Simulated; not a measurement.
# C2H6AlN (SMILES CC#[N+][AlH3-]) at BCCD(T)/6-31G(d) (spherical functions)

What is the energy change on altering one bond length of C2H6AlN at BCCD(T)/6-31G* (spherical functions)? 

The results are computed with an electronic-structure code.

70 further runs of the same task are left out: 7 that didn't finish, 63 set aside as unsound or not needed.

## (1) The molecule

C2H6AlN has 10 atoms, charge 0, and is taken as a singlet. SMILES: `CC#[N+][AlH3-]`. Geometry: relaxed at PBE0-D4/def2-TZVP.

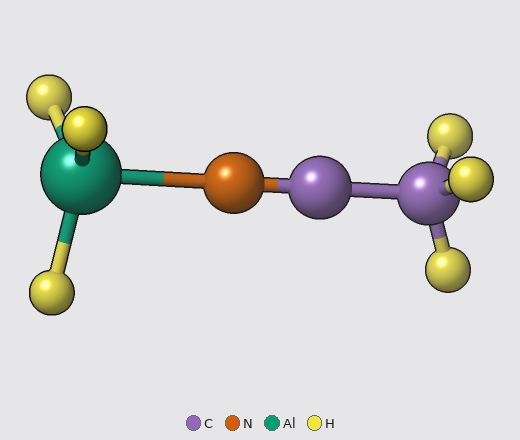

Viewed from a chosen angle; carbon purple, nitrogen orange, aluminium teal, hydrogen yellow.

## (2) A single-point energy at BCCD(T)/6-31G(d) (spherical functions)

The input, molecule.yaml:

```yaml
crystal:
  periodic: [false, false, false]
  atoms:
    - {symbol: C, position_ang: [-0.999500, 1.544300, -1.216600]}
    - {symbol: C, position_ang: [-0.344500, 0.533500, -0.424400]}
    - {symbol: "N", position_ang: [0.175300, -0.267700, 0.204000]}
    - {symbol: Al, position_ang: [1.099600, -1.682300, 1.317900]}
    - {symbol: H, position_ang: [-1.498900, 2.258500, -0.560000]}
    - {symbol: H, position_ang: [-1.738400, 1.077100, -1.869700]}
    - {symbol: H, position_ang: [-0.261100, 2.069000, -1.825000]}
    - {symbol: H, position_ang: [0.538100, -2.991100, 0.588600]}
    - {symbol: H, position_ang: [0.491000, -1.317100, 2.752000]}
    - {symbol: H, position_ang: [2.621300, -1.275300, 1.036200]}
basis:
  gaussian:
    orbitals: 6-31G_st_-spherical.json
correlation:
  method: bccd_t
  frozen_orbitals: {Al: 5, C: 1, H: 0, "N": 1}
accuracy: high
scf:
  omitted_lower_state_checks: [cluster_reference, increment]
```

The basis set 6-31G* is read from a file made from the Basis Set Exchange's data (not shown).

Command:

```console
dft run molecule.yaml --threads 1 --pin off --max-ram 3480MiB --events-out events.jsonl --progress --plain --runs-dir runs
```

The log of the run:

```text
Warning: RAYON_NUM_THREADS=1 ignored (pool sized by the plan → 1); use --threads N
Functional definition: HF
  name "HF"
  exchange = exact_x
  correlation = 0
these checks for a lower state are left out or cut short: cluster_reference, increment
1653 factors; integrals over basis functions are off by at most 3.9e-9 eV
mean field evaluation 1: about -10216.8287 eV, gradient 3.1e1 eV
mean field evaluation 2: about -10216.9663 eV, gradient 3.1e1 eV
mean field evaluation 4: about -10219.7148 eV, gradient 3.6e0 eV
mean field evaluation 8: about -10219.7742 eV, gradient 1.4e-4 eV
mean field -10219.77424403 eV, -375.5697762565 hartree, gradient 4.3e-8 eV, S^2 0.000000; 0 other end points of the search recorded, 0 dependent functions left out
8 core orbitals not correlated: weight in the atoms' cores, before any rotation towards them, 1.000 or more for the frozen orbitals, at most 0.000 for the correlated occupied ones
reference -10219.77424403 eV, -375.5697762565 hartree; 11, 11 occupied and 53, 53 virtual orbitals, 1653 factors
second order -12.58871771 eV of doubles, -0.00000000 eV of singles
cycle   1  -12.99726975 eV  change   -4.1e-1 eV  update   1.0e-1
cycle   2  -13.45260140 eV  change   -4.6e-1 eV  update   3.5e-2
cycle   3  -13.57639187 eV  change   -1.2e-1 eV  update   1.9e-2
cycle   4  -13.58257696 eV  change   -6.2e-3 eV  update   6.4e-3
cycle   5  -13.58258044 eV  change   -3.5e-6 eV  update   2.1e-3
cycle   6  -13.58349984 eV  change   -9.2e-4 eV  update   5.7e-4
cycle   7  -13.58353638 eV  change   -3.7e-5 eV  update   1.9e-4
cycle   8  -13.58358836 eV  change   -5.2e-5 eV  update   6.2e-5
cycle   9  -13.58360150 eV  change   -1.3e-5 eV  update   2.0e-5
cycle  10  -13.58359683 eV  change    4.7e-6 eV  update   8.6e-6
cycle  11  -13.58359210 eV  change    4.7e-6 eV  update   2.8e-6
cycle  12  -13.58359244 eV  change   -3.5e-7 eV  update   9.6e-7
cycle  13  -13.58359133 eV  change    1.1e-6 eV  update   3.3e-7
cycle  14  -13.58359126 eV  change    7.3e-8 eV  update   1.1e-7
cycle  15  -13.58359134 eV  change   -8.1e-8 eV  update   4.6e-8
cycle  16  -13.58359132 eV  change    1.9e-8 eV  update   2.7e-8
cycle  17  -13.58359126 eV  change    6.4e-8 eV  update   1.7e-7
cycle  18  -13.58359128 eV  change   -1.7e-8 eV  update   5.2e-8
cycle  19  -13.58359125 eV  change    2.2e-8 eV  update   1.6e-8
cycle  20  -13.58359126 eV  change  -4.0e-10 eV  update   5.8e-9
cycle  21  -13.58359125 eV  change    2.4e-9 eV  update   2.1e-9
perturbative correction -0.49458154 eV, -0.0181755363 hartree
Total energy: -10233.85241683 eV, -376.0871395640 hartree
Checks for a lower state left out: cluster_reference, increment
```

It took 13 s on 1 thread of Arm Neoverse V2, shared host; peak memory 0.41 GiB.

## (3) The distorted shape, same level

The input, run.yaml:

```yaml
crystal:
  periodic: [false, false, false]
  atoms:
    - {symbol: C, position_ang: [-1.110281, 1.465580, -1.125322]}
    - {symbol: C, position_ang: [-0.455281, 0.454780, -0.333122]}
    - {symbol: "N", position_ang: [0.064519, -0.346420, 0.295278]}
    - {symbol: Al, position_ang: [0.988819, -1.761020, 1.409178]}
    - {symbol: H, position_ang: [-1.609681, 2.179780, -0.468722]}
    - {symbol: H, position_ang: [-1.849181, 0.998380, -1.778422]}
    - {symbol: H, position_ang: [-0.261100, 2.069000, -1.825000]}
    - {symbol: H, position_ang: [0.427319, -3.069820, 0.679878]}
    - {symbol: H, position_ang: [0.380219, -1.395820, 2.843278]}
    - {symbol: H, position_ang: [2.510519, -1.354020, 1.127478]}
basis:
  gaussian: {orbitals: 6-31G_st_-spherical.json}
correlation: {method: bccd_t, frozen_orbitals: {Al: 5, C: 1, H: 0, "N": 1}}
accuracy: high
scf: {omitted_lower_state_checks: [cluster_reference, increment]}
```

The basis set 6-31G* is read from a file made from the Basis Set Exchange's data (not shown).

Command:

```console
dft run run.yaml --threads 1 --pin off --max-ram 3480MiB --events-out events.jsonl --progress --plain --runs-dir runs
```

The log of the run:

```text
Warning: RAYON_NUM_THREADS=1 ignored (pool sized by the plan → 1); use --threads N
Functional definition: HF
  name "HF"
  exchange = exact_x
  correlation = 0
these checks for a lower state are left out or cut short: cluster_reference, increment
1656 factors; integrals over basis functions are off by at most 3.9e-9 eV
mean field evaluation 1: about -10216.3709 eV, gradient 3.1e1 eV
mean field evaluation 2: about -10216.5078 eV, gradient 3.1e1 eV
mean field evaluation 4: about -10219.3062 eV, gradient 3.6e0 eV
mean field evaluation 8: about -10219.3667 eV, gradient 1.2e-4 eV
mean field -10219.36666628 eV, -375.5547980502 hartree, gradient 5.7e-8 eV, S^2 0.000000; 0 other end points of the search recorded, 0 dependent functions left out
8 core orbitals not correlated: weight in the atoms' cores, before any rotation towards them, 1.000 or more for the frozen orbitals, at most 0.000 for the correlated occupied ones
reference -10219.36666628 eV, -375.5547980502 hartree; 11, 11 occupied and 53, 53 virtual orbitals, 1656 factors
second order -12.65011387 eV of doubles, -0.00000000 eV of singles
cycle   1  -13.05763243 eV  change   -4.1e-1 eV  update   1.0e-1
cycle   2  -13.52434735 eV  change   -4.7e-1 eV  update   3.6e-2
cycle   3  -13.65480025 eV  change   -1.3e-1 eV  update   2.0e-2
cycle   4  -13.66211567 eV  change   -7.3e-3 eV  update   6.5e-3
cycle   5  -13.66237294 eV  change   -2.6e-4 eV  update   2.2e-3
cycle   6  -13.66336660 eV  change   -9.9e-4 eV  update   5.9e-4
cycle   7  -13.66337692 eV  change   -1.0e-5 eV  update   2.0e-4
cycle   8  -13.66342213 eV  change   -4.5e-5 eV  update   6.5e-5
cycle   9  -13.66343329 eV  change   -1.1e-5 eV  update   2.1e-5
cycle  10  -13.66342691 eV  change    6.4e-6 eV  update   9.0e-6
cycle  11  -13.66342216 eV  change    4.8e-6 eV  update   2.8e-6
cycle  12  -13.66342242 eV  change   -2.6e-7 eV  update   1.0e-6
cycle  13  -13.66342136 eV  change    1.1e-6 eV  update   3.4e-7
cycle  14  -13.66342143 eV  change   -6.9e-8 eV  update   1.1e-7
cycle  15  -13.66342147 eV  change   -4.0e-8 eV  update   4.9e-8
cycle  16  -13.66342144 eV  change    2.6e-8 eV  update   2.8e-8
cycle  17  -13.66342108 eV  change    3.6e-7 eV  update   1.5e-7
cycle  18  -13.66342118 eV  change   -1.0e-7 eV  update   4.3e-8
cycle  19  -13.66342113 eV  change    4.6e-8 eV  update   1.4e-8
cycle  20  -13.66342113 eV  change    2.3e-9 eV  update   5.4e-9
cycle  21  -13.66342113 eV  change   8.9e-10 eV  update   2.0e-9
cycle  22  -13.66342113 eV  change    1.9e-9 eV  update  6.5e-10
cycle  23  -13.66342113 eV  change   6.5e-10 eV  update  2.2e-10
perturbative correction -0.50526786 eV, -0.0185682514 hartree
Total energy: -10233.53535526 eV, -376.0754877665 hartree
Checks for a lower state left out: cluster_reference, increment
```

Run time: 14 s. Hardware: 1 thread of Arm Neoverse V2, shared host; peak memory 0.42 GiB.

## (4) Summary of results

At BCCD(T)/6-31G* (spherical functions), 8 core orbitals frozen:

| quantity | value |
| --- | --- |
| first shape: total energy | -376.08714 Eh |
| first shape: correlation energy (8 core orbitals frozen) | -517.4 mEh |
| first shape: (T) correction | -18.18 mEh |
| distorted shape: total energy | -376.07549 Eh |
| distorted shape: correlation energy (8 core orbitals frozen) | -520.7 mEh |
| distorted shape: (T) correction | -18.57 mEh |
| energy change with the C1–H7 bond stretched from 1.091 to 1.255 Å | 0.317 eV |

With the C1–H7 bond stretched from 1.091 to 1.255 Å the energy rises by 0.32 eV (30.6 kJ/mol). The first shape isn't relaxed at this level, so the change isn't measured from a minimum. The triples (first shape) make up 3.5 % of the correlation energy. The triples (distorted shape) make up 3.6 % of the correlation energy.
